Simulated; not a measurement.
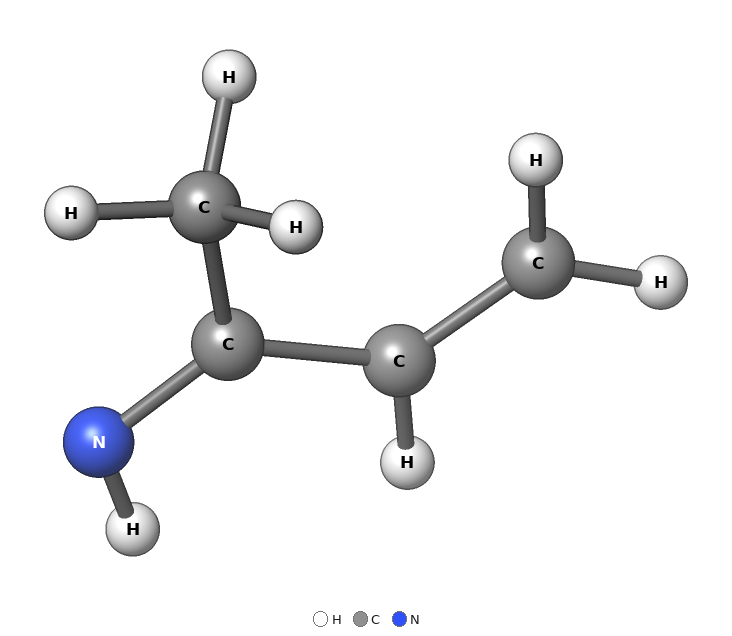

Every bond is drawn as one stick, whatever its order.

The computed structure is the end point of a PBE0-D4/def2-TZVP optimisation.

**What is the molecular formula?**

C₄H₇N, 12 atoms: 4 carbon, 7 hydrogen and 1 nitrogen.

**How many bonds of each kind are drawn?**

6 C–H, 3 C–C, 1 N–H, 1 C–N. Sticks follow a distance rule.

**What is the point group of this geometry?**

Cs.

More results for the same structure follow; atom numbers are the same in all pictures, views and colours differ.

## Electronic properties

Properties computed with RKS BHLYP-D4/def2-TZVPP.

**What is the dispersion correction?**

−23.7 kJ/mol.

## Thermal motion

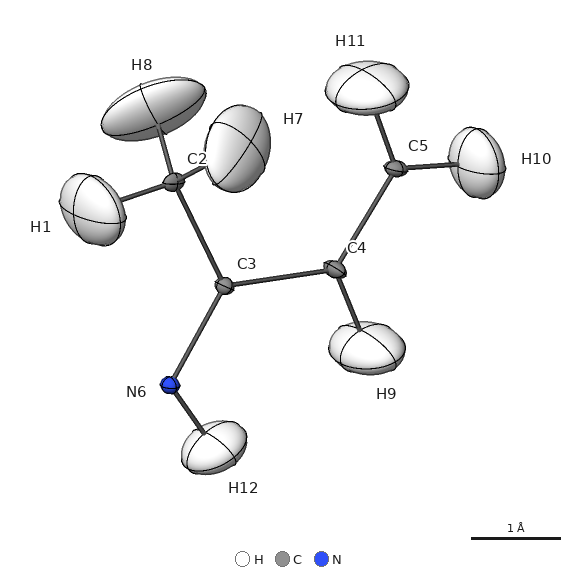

Displacement ellipsoids at the 50 % level, enlarged 2 times, from the internal vibrations of the free molecule (harmonic, no overall translation or rotation; no half-axis is drawn under 0.075 Å). Vibrations computed with RKS PBE0-D4/def2-TZVP. Temperature: 0 K (zero-point motion alone).

**Which atom has the largest mean-square displacement?**

H7, H8, with U_eq = 0.0212 Å².

**Does H8 move more along its bond or across it?**

Across it: the root-mean-square amplitude is 0.076 Å along the bond and up to 0.201 Å across, since bending and torsion are softer than stretching.

Give the displacement parameters, one line for each set of equivalent atoms.

| atom | U_eq (Å²) | rms amplitudes (Å) |
| --- | --- | --- |
| H1 | 0.0195 | 0.082, 0.129, 0.187 |
| C2 | 0.0013 | 0.026, 0.034, 0.045 |
| C3 | 0.0014 | 0.032, 0.033, 0.045 |
| C4 | 0.0020 | 0.030, 0.038, 0.061 |
| C5 | 0.0016 | 0.029, 0.044, 0.046 |
| N6 | 0.0013 | 0.031, 0.034, 0.042 |
| H7, H8 | 0.0212 | 0.076, 0.132, 0.201 |
| H9 | 0.0189 | 0.079, 0.118, 0.192 |
| H10 | 0.0151 | 0.081, 0.130, 0.148 |
| H11 | 0.0205 | 0.077, 0.138, 0.191 |
| H12 | 0.0133 | 0.074, 0.126, 0.136 |

## Vibrations

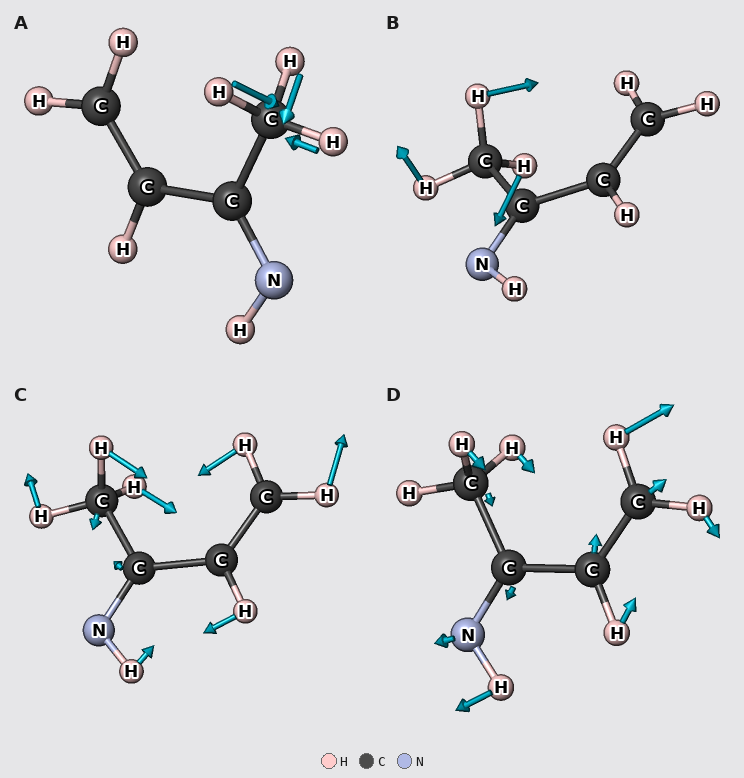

4 normal modes of one molecule or complex, as arrows. Harmonic vibrations computed with RKS PBE0-D4/def2-TZVP at a stationary point of the same level.

**Match the panels to the wavenumbers 183 cm⁻¹, 537 cm⁻¹, 970 cm⁻¹, 3055 cm⁻¹.**

A: 3055 cm⁻¹, in-phase stretching of 3 C–H bonds
B: 183 cm⁻¹, a torsion or out-of-plane motion in which bond lengths and bond angles hardly change
C: 970 cm⁻¹
D: 537 cm⁻¹, angle bending

Wall time of the runs with 12 atoms in the input: BHLYP-D4/def2-TZVPP, 2.1 s; PBE0-D4/def2-TZVP, 30 s; PBE0-D4/def2-TZVP vibrational analysis, 2.2 min. They ran on 4 threads (processor not recorded). Each time covers all that its run computed. The program was a development build.
